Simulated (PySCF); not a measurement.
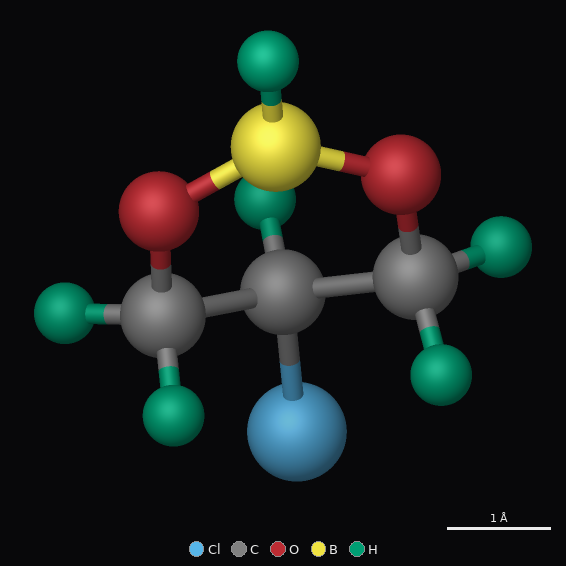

Rendered structure (ball-and-stick style).

Computed geometry: GFN2-xTB optimisation. No frequency run is at hand to confirm it as a minimum.

Describe the molecule.

The molecule is C₃H₆BClO₂. Its SMILES string is `ClC1COBOC1`. Independent rings (smallest set): 1 of 6 members. Among its groups: C–Cl bond, B–H bond. This geometry has Cs symmetry. Coordination: 3 C tetrahedral; 2 O bent; 1 B trigonal planar.

More results for the same structure follow; atom numbers are the same in all pictures, views and colours differ.

### Geometry

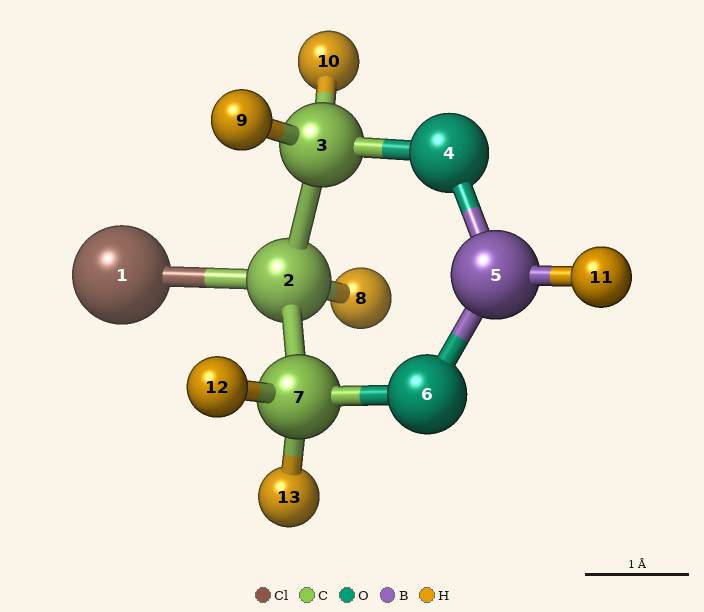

The atoms are numbered. No frequency run is at hand to confirm it as a minimum.

Which atoms are bonded, and how long are the bonds?

```
  bond  length (Å)   order
Cl1–C2       1.776  single
 C2–C3       1.528  single
 C2–C7       1.528  single
 C2–H8       1.094  single
 C3–O4       1.410  single
 C3–H9       1.097  single
C3–H10       1.095  single
 O4–B5       1.352  single
 B5–O6       1.352  single
B5–H11       1.165  single
 O6–C7       1.410  single
C7–H12       1.097  single
C7–H13       1.095  single
```

### Ring current

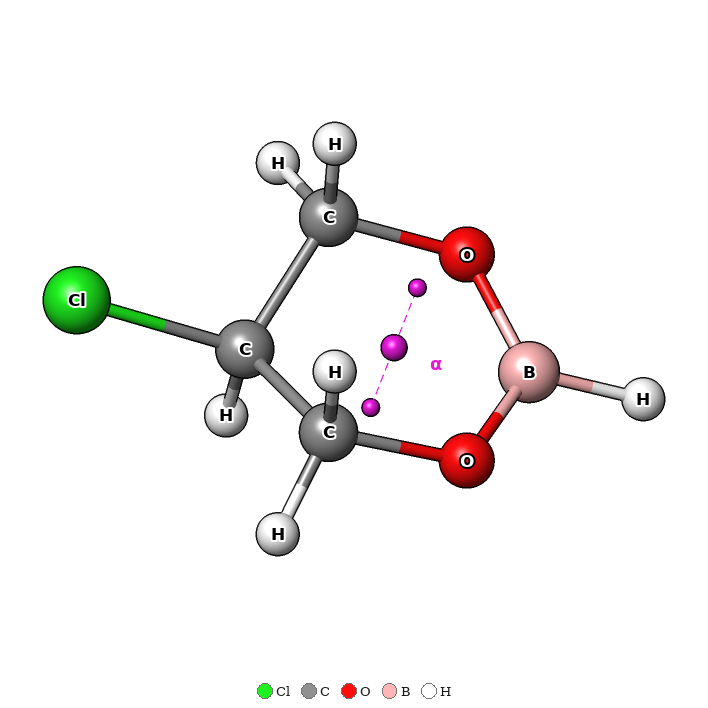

The small points mark where nucleus-independent chemical shifts (NICS) were computed: at the centre of each lettered ring and 1 Å above and below it. No frequency run is at hand to confirm it as a minimum. Properties computed with GIAO PBE0/pcSseg-1 NMR shielding, non-relativistic, gas phase (PySCF 2.14.0).

Give NICS(0), NICS(1) and the out-of-plane component NICS(1)zz for each ring (means of the two sides).

```
ring  members  NICS(0)  NICS(1)  NICS(1)zz
   α    C3BO2     −2.3     −1.9        0.6
```

Values in ppm.

Question: What do the values say about the ring currents?

Answer: Ring α: weak, as in a non-aromatic ring. NICS is one index among several.

### Electronic properties

No frequency run is at hand to confirm it as a minimum. Level of theory: PBE0/def2-SVPD, gas phase (PySCF 2.14.0). Excitations: vertical, linear response.

Question: Give the mean static polarisability at this level.

Answer: 67.2 bohr³.

Question: Estimate the lowest vertical singlet excitation.

Answer: 7.18 eV.

Question: Estimate the LUMO energy (Kohn–Sham orbital).

Answer: −0.03 eV.

Question: What is the brightest of the 6 lowest singlets?

Answer: 8.11 eV.

### NMR shielding

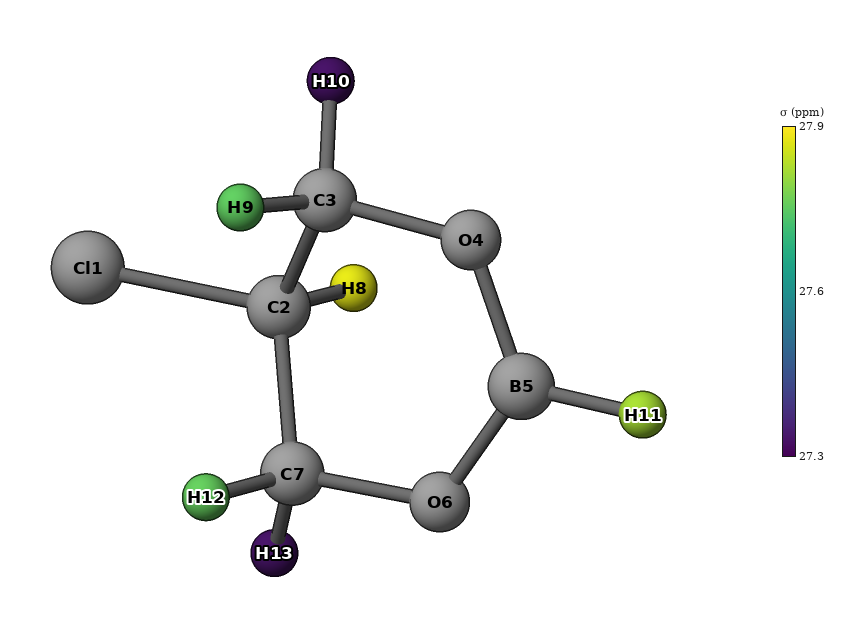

Atoms are coloured by their isotropic NMR shieldings (H only, the others grey). No frequency run is at hand to confirm it as a minimum. Method: GIAO PBE0/pcSseg-1 NMR shielding, non-relativistic, gas phase (PySCF 2.14.0).

List the isotropic NMR shieldings of the H atoms.

```
atom  σ (ppm)
  H8    27.87
  H9    27.75
 H10    27.33
 H11    27.82
 H12    27.76
 H13    27.33
```

### Quadrupole coupling

No frequency run is at hand to confirm it as a minimum. Electric field gradients from the ground-state density, PBE0/pcSseg-1 (PySCF 2.14.0), non-relativistic apart from any core potentials.

Give the largest field-gradient component, the quadrupole coupling constant and the asymmetry for 35Cl at Cl1 (Q = −81.7 mb), 17O at O4 (Q = −25.6 mb), 11B at B5 (Q = 40.59 mb).

| atom | V_zz (a.u.) | e²qQ/h (MHz) | η |
| --- | --- | --- | --- |
| Cl1 | 3.955 | −75.9 | 0.03 |
| O4 | 1.568 | −9.43 | 0.08 |
| B5 | 0.352 | 3.36 | 0.50 |

The geometry is semi-empirical. Around B such bond lengths and angles can be off by a tenth of an ångström or more and by several degrees, and values that hang on the shape move with them.

Wall times with 13 atoms in the input: PBE0/pcSseg-1 NMR shielding, 23 s; TDDFT PBE0/def2-SVPD, 31 s. They ran on one thread of Intel Xeon Platinum 8488C. Each time covers all that its run computed. The hosts were shared, so the times are rough.
